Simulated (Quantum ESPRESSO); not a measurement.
# Geometry relaxation, with input and output: CoSi₂ (part 1 of 2)

CoSi₂ (3 atoms in the cell), computed with Kohn-Sham DFT of a periodic cell, PBEsol, GBRV 1.5 PBEsol, no spin polarisation (Quantum ESPRESSO 7.5).

The structure was built on a prototype by a generator; it need not be a known phase.

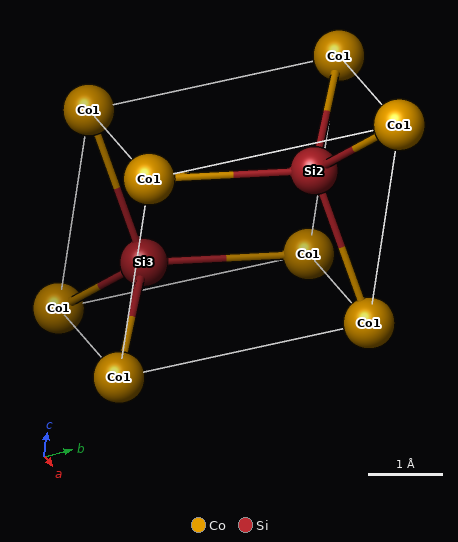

**Figure 1.** The input geometry (ball-and-stick view of the reduced cell, seen slightly off an axis; atoms are numbered from 1 in the order of the input). Near neighbours in the crystal (not all of them lie inside the picture): Co has 8 Si at 2.30 to 2.32 Å; Si has 4 Co at 2.30 to 2.32 Å.

### Input file
```
&CONTROL
  calculation = 'relax'
  prefix = 'pwscf'
  outdir = './tmp'
  pseudo_dir = './pseudo'
  tprnfor = .true.
  disk_io = 'low'
  nstep = 40
  forc_conv_thr = 0.0004
  etot_conv_thr = 1d-05
/
&SYSTEM
  ibrav = 0
  nat = 3
  ntyp = 2
  ecutwfc = 56
  ecutrho = 448
  nbnd = 19
  occupations = 'smearing'
  smearing = 'mp'
  degauss = 0.00734986
/
&ELECTRONS
  conv_thr = 6d-10
  electron_maxstep = 120
  mixing_beta = 0.5
/
&IONS
  ion_dynamics = 'bfgs'
/
ATOMIC_SPECIES
Co    58.9332 co_pbesol_v1.2.uspp.F.UPF
Si    28.0850 si_pbesol_v1.uspp.F.UPF
CELL_PARAMETERS angstrom
   2.1640128584    0.0000000000    3.0910414271
  -1.0820064292    1.8740901095    3.0910414271
  -1.0820064292   -1.8740901095    3.0910414271
ATOMIC_POSITIONS crystal
Co     0.0000000000    0.0000000000    0.0000000000
Si     0.2500000000    0.2500000000    0.2500000000
Si     0.7500000000    0.7500000000    0.7500000000
K_POINTS automatic
16 16 16 0 0 0
```

Run as:
```bash
OMP_NUM_THREADS=1 pw.x -in pw.in > pw.out
```

### Output
```
This program is part of the open-source Quantum ESPRESSO suite
     for quantum simulation of materials; please cite
         "P. Giannozzi et al., J. Phys.:Condens. Matter 21 395502 (2009);
         "P. Giannozzi et al., J. Phys.:Condens. Matter 29 465901 (2017);
         "P. Giannozzi et al., J. Chem. Phys. 152 154105 (2020);
          URL
     in publications or presentations arising from this work. More details at

     Message from routine setup:
     using ibrav=0 with symmetry is DISCOURAGED, use correct ibrav instead

     G-vector sticks info
     --------------------
     sticks:   dense  smooth     PW     G-vecs:    dense   smooth      PW
     Sum        1559     773    253                40629    14313    2649

     Using Slab Decomposition

     bravais-lattice index     =            0
     lattice parameter (alat)  =       7.1304  a.u.
     unit-cell volume          =     253.7891 (a.u.)^3
     number of atoms/cell      =            3
     number of atomic types    =            2
     number of electrons       =        25.00
     number of Kohn-Sham states=           19
     kinetic-energy cutoff     =      56.0000  Ry
     charge density cutoff     =     448.0000  Ry
     scf convergence threshold =      6.0E-10
     mixing beta               =       0.5000
     number of iterations used =            8  plain     mixing
     energy convergence thresh.=      1.0E-05
     force convergence thresh. =      4.0E-04
     Exchange-correlation= SLA  PW   PSX  PSC
                           (   1   4  10   8   0   0   0)
     nstep                     =           40

     celldm(1)=   7.130427  celldm(2)=   0.000000  celldm(3)=   0.000000
     celldm(4)=   0.000000  celldm(5)=   0.000000  celldm(6)=   0.000000

     crystal axes: (cart. coord. in units of alat)
               a(1) = (   0.573513   0.000000   0.819197 )
               a(2) = (  -0.286756   0.496677   0.819197 )
               a(3) = (  -0.286756  -0.496677   0.819197 )

     reciprocal axes: (cart. coord. in units 2 pi/alat)
               b(1) = (  1.162427  0.000000  0.406903 )
               b(2) = ( -0.581213  1.006691  0.406903 )
               b(3) = ( -0.581213 -1.006691  0.406903 )

     PseudoPot. # 1 for Co read from file:
     co_pbesol_v1.2.uspp.F.UPF
     Pseudo is Ultrasoft + core correction, Zval = 17.0
     Generated by new atomic code, or converted to UPF format
     Using radial grid of  863 points,  6 beta functions with:
                l(1) =   0
                l(2) =   0
                l(3) =   1
                l(4) =   1
                l(5) =   2
                l(6) =   2
     Q(r) pseudized with  8 coefficients,  rinner =    1.200   1.200   1.200
                                                       1.200   1.200

     PseudoPot. # 2 for Si read from file:
     si_pbesol_v1.uspp.F.UPF
     Pseudo is Ultrasoft + core correction, Zval =  4.0
     Generated by new atomic code, or converted to UPF format
     Using radial grid of  899 points,  6 beta functions with:
                l(1) =   0
                l(2) =   0
                l(3) =   1
                l(4) =   1
                l(5) =   2
                l(6) =   2
     Q(r) pseudized with  8 coefficients,  rinner =    0.900   0.900   0.900
                                                       0.900   0.900

     atomic species   valence    mass     pseudopotential
     Co               17.00    58.93320     Co( 1.00)
     Si                4.00    28.08500     Si( 1.00)

     12 Sym. Ops., with inversion, found

   Cartesian axes

     site n.     atom                  positions (alat units)
         1        Co     tau(   1) = (   0.0000000   0.0000000   0.0000000  )
         2        Si     tau(   2) = (   0.0000000   0.0000000   0.6143974  )
         3        Si     tau(   3) = (   0.0000000   0.0000000   1.8431923  )

     number of k points=   417  Methfessel-Paxton smearing, width (Ry)=  0.0073

     Number of k-points >= 100: set verbosity='high' to print them.

     Dense  grid:    40629 G-vectors     FFT dimensions: (  50,  50,  50)

     Smooth grid:    14313 G-vectors     FFT dimensions: (  36,  36,  36)

     Check: negative core charge=   -0.000010

     Initial potential from superposition of free atoms

     starting charge      23.9987, renormalised to      25.0000
     Starting wfcs are   21 randomized atomic wfcs

     Self-consistent Calculation

     iteration #  1     ecut=    56.00 Ry     beta= 0.50
     Davidson diagonalization with overlap
     ethr =  1.00E-02,  avg # of iterations =  4.2

     total energy              =    -308.03664196 Ry
     estimated scf accuracy    <      15.74087894 Ry

     iteration #  2     ecut=    56.00 Ry     beta= 0.50
     Davidson diagonalization with overlap
     ethr =  1.00E-02,  avg # of iterations =  3.0

     total energy              =    -316.73511640 Ry
     estimated scf accuracy    <      32.81541473 Ry

     iteration #  3     ecut=    56.00 Ry     beta= 0.50
     Davidson diagonalization with overlap
     ethr =  1.00E-02,  avg # of iterations =  2.0

     total energy              =    -317.47500132 Ry
     estimated scf accuracy    <       6.56383757 Ry

     iteration #  4     ecut=    56.00 Ry     beta= 0.50
     Davidson diagonalization with overlap
     ethr =  1.00E-02,  avg # of iterations =  1.3

     total energy              =    -317.69181114 Ry
     estimated scf accuracy    <       1.50439673 Ry

     iteration #  5     ecut=    56.00 Ry     beta= 0.50
     Davidson diagonalization with overlap
     ethr =  6.02E-03,  avg # of iterations =  1.0

     total energy              =    -317.30352818 Ry
     estimated scf accuracy    <       0.98446468 Ry

     iteration #  6     ecut=    56.00 Ry     beta= 0.50
     Davidson diagonalization with overlap
     ethr =  3.94E-03,  avg # of iterations =  1.7

     total energy              =    -317.56143040 Ry
     estimated scf accuracy    <       0.51305894 Ry

     iteration #  7     ecut=    56.00 Ry     beta= 0.50
     Davidson diagonalization with overlap
     ethr =  2.05E-03,  avg # of iterations =  1.0

     total energy              =    -317.52643193 Ry
     estimated scf accuracy    <       0.44372594 Ry

     iteration #  8     ecut=    56.00 Ry     beta= 0.50
     Davidson diagonalization with overlap
     ethr =  1.77E-03,  avg # of iterations =  1.0

     total energy              =    -317.51751845 Ry
     estimated scf accuracy    <       0.15284174 Ry

     iteration #  9     ecut=    56.00 Ry     beta= 0.50
     Davidson diagonalization with overlap
     ethr =  6.11E-04,  avg # of iterations =  1.1

     total energy              =    -317.51411940 Ry
     estimated scf accuracy    <       0.03141800 Ry

     iteration # 10     ecut=    56.00 Ry     beta= 0.50
     Davidson diagonalization with overlap
     ethr =  1.26E-04,  avg # of iterations =  1.5

     total energy              =    -317.51829803 Ry
     estimated scf accuracy    <       0.00256380 Ry

     iteration # 11     ecut=    56.00 Ry     beta= 0.50
     Davidson diagonalization with overlap
     ethr =  1.03E-05,  avg # of iterations =  2.8

     total energy              =    -317.51857471 Ry
     estimated scf accuracy    <       0.00002227 Ry

     iteration # 12     ecut=    56.00 Ry     beta= 0.50
     Davidson diagonalization with overlap
     ethr =  8.91E-08,  avg # of iterations =  3.7

     total energy              =    -317.51856772 Ry
     estimated scf accuracy    <       0.00008050 Ry

     iteration # 13     ecut=    56.00 Ry     beta= 0.50
     Davidson diagonalization with overlap
     ethr =  8.91E-08,  avg # of iterations =  2.0

     total energy              =    -317.51857332 Ry
     estimated scf accuracy    <       0.00000139 Ry

     iteration # 14     ecut=    56.00 Ry     beta= 0.50
     Davidson diagonalization with overlap
     ethr =  5.55E-09,  avg # of iterations =  2.3

     total energy              =    -317.51857378 Ry
     estimated scf accuracy    <       0.00000016 Ry

     iteration # 15     ecut=    56.00 Ry     beta= 0.50
     Davidson diagonalization with overlap
     ethr =  6.48E-10,  avg # of iterations =  2.9

     total energy              =    -317.51857381 Ry
     estimated scf accuracy    <          9.9E-09 Ry

     iteration # 16     ecut=    56.00 Ry     beta= 0.50
     Davidson diagonalization with overlap
     ethr =  3.95E-11,  avg # of iterations =  3.4

     total energy              =    -317.51857381 Ry
     estimated scf accuracy    <          6.5E-10 Ry

     iteration # 17     ecut=    56.00 Ry     beta= 0.50
     Davidson diagonalization with overlap
     ethr =  2.60E-12,  avg # of iterations =  2.4

     End of self-consistent calculation

     Number of k-points >= 100: set verbosity='high' to print the bands.

     the Fermi energy is    13.0077 ev

!    total energy              =    -317.51857381 Ry
     estimated scf accuracy    <          2.8E-11 Ry
     smearing contrib. (-TS)   =      -0.00002279 Ry
     internal energy E=F+TS    =    -317.51855102 Ry

     The total energy is F=E-TS. E is the sum of the following terms:
     one-electron contribution =    -235.89470785 Ry
     hartree contribution      =     131.21458813 Ry
     xc contribution           =     -41.23081467 Ry
     ewald contribution        =    -171.60761663 Ry

     convergence has been achieved in  17 iterations

     Forces acting on atoms (cartesian axes, Ry/au):

     atom    1 type  1   force =     0.00000000   -0.00000000   -0.00000000
     atom    2 type  2   force =    -0.00000000    0.00000000   -0.00410923
     atom    3 type  2   force =    -0.00000000    0.00000000    0.00410923

     Total force =     0.005811     Total SCF correction =     0.000000

     BFGS Geometry Optimization
     Energy error            =      3.4E-05 Ry
     Gradient error          =      4.1E-03 Ry/Bohr

     number of scf cycles    =   1
     number of bfgs steps    =   0

     energy             new  =    -317.5185738110 Ry

     new trust radius        =       0.0041092334 bohr
     new conv_thr            =       0.0000000006 Ry

ATOMIC_POSITIONS (crystal)
Co               0.0000000000       -0.0000000000       -0.0000000000
Si               0.2497655038        0.2497655038        0.2497655038
Si               0.7502344962        0.7502344962        0.7502344962

     NEW-OLD atomic charge density approx. for the potential

     Check: negative core charge=   -0.000010

     Self-consistent Calculation

     iteration #  1     ecut=    56.00 Ry     beta= 0.50
     Davidson diagonalization with overlap
     ethr =  1.00E-06,  avg # of iterations =  2.0

     Threshold (ethr) on eigenvalues was too large:
     Diagonalizing with lowered threshold

     Davidson diagonalization with overlap
     ethr =  5.23E-09,  avg # of iterations =  3.7

     total energy              =    -317.51860345 Ry
     estimated scf accuracy    <       0.00000149 Ry

     iteration #  2     ecut=    56.00 Ry     beta= 0.50
     Davidson diagonalization with overlap
     ethr =  5.97E-09,  avg # of iterations =  2.0

     total energy              =    -317.51860364 Ry
     estimated scf accuracy    <       0.00000011 Ry

     iteration #  3     ecut=    56.00 Ry     beta= 0.50
     Davidson diagonalization with overlap
     ethr =  4.37E-10,  avg # of iterations =  2.3

     total energy              =    -317.51860360 Ry
     estimated scf accuracy    <       0.00000071 Ry

     iteration #  4     ecut=    56.00 Ry     beta= 0.50
     Davidson diagonalization with overlap
     ethr =  4.37E-10,  avg # of iterations =  2.1

     total energy              =    -317.51860368 Ry
     estimated scf accuracy    <       0.00000001 Ry

     iteration #  5     ecut=    56.00 Ry     beta= 0.50
     Davidson diagonalization with overlap
     ethr =  4.43E-11,  avg # of iterations =  1.4

     total energy              =    -317.51860368 Ry
     estimated scf accuracy    <          1.1E-09 Ry

     iteration #  6     ecut=    56.00 Ry     beta= 0.50
     Davidson diagonalization with overlap
     ethr =  4.33E-12,  avg # of iterations =  2.2

     End of self-consistent calculation

     Number of k-points >= 100: set verbosity='high' to print the bands.

     the Fermi energy is    13.0078 ev

!    total energy              =    -317.51860368 Ry
     estimated scf accuracy    <          1.4E-10 Ry
     smearing contrib. (-TS)   =      -0.00002140 Ry
     internal energy E=F+TS    =    -317.51858227 Ry

     The total energy is F=E-TS. E is the sum of the following terms:
     one-electron contribution =    -235.89275208 Ry
     hartree contribution      =     131.21380707 Ry
     xc contribution           =     -41.23079584 Ry
     ewald contribution        =    -171.60884142 Ry

     convergence has been achieved in   6 iterations

     Forces acting on atoms (cartesian axes, Ry/au):

     atom    1 type  1   force =     0.00000000    0.00000000    0.00000000
     atom    2 type  2   force =    -0.00000000   -0.00000000   -0.00315721
     atom    3 type  2   force =     0.00000000    0.00000000    0.00315721

     Total force =     0.004465     Total SCF correction =     0.000002
     Energy error            =      3.0E-05 Ry
     Gradient error          =      3.2E-03 Ry/Bohr

     number of scf cycles    =   2
     number of bfgs steps    =   1

     energy             old  =    -317.5185738110 Ry
     energy             new  =    -317.5186036760 Ry

     CASE: energy            _new < energy            _old

     new trust radius        =       0.0045201568 bohr
     new conv_thr            =            1.8E-11 Ry

ATOMIC_POSITIONS (crystal)
Co               0.0000000000       -0.0000000000       -0.0000000000
Si               0.2495075579        0.2495075579        0.2495075579
Si               0.7504924421        0.7504924421        0.7504924421

     NEW-OLD atomic charge density approx. for the potential

     Check: negative core charge=   -0.000010

     Self-consistent Calculation

     iteration #  1     ecut=    56.00 Ry     beta= 0.50
     Davidson diagonalization with overlap
     ethr =  1.00E-06,  avg # of iterations =  2.0

     Threshold (ethr) on eigenvalues was too large:
     Diagonalizing with lowered threshold

     Davidson diagonalization with overlap
     ethr =  6.39E-09,  avg # of iterations =  3.7

     total energy              =    -317.51862717 Ry
     estimated scf accuracy    <       0.00000182 Ry

     iteration #  2     ecut=    56.00 Ry     beta= 0.50
     Davidson diagonalization with overlap
     ethr =  7.28E-09,  avg # of iterations =  2.0

     total energy              =    -317.51862720 Ry
     estimated scf accuracy    <       0.00000058 Ry

     iteration #  3     ecut=    56.00 Ry     beta= 0.50
     Davidson diagonalization with overlap
     ethr =  2.31E-09,  avg # of iterations =  2.4

     total energy              =    -317.51862712 Ry
     estimated scf accuracy    <       0.00000366 Ry

     iteration #  4     ecut=    56.00 Ry     beta= 0.50
     Davidson diagonalization with overlap
     ethr =  2.31E-09,  avg # of iterations =  2.1
```

The PBEsol relaxation behind this (3 atoms in its input) took 18 min of wall time on one thread of Arm Neoverse V2. The host was shared with other jobs.
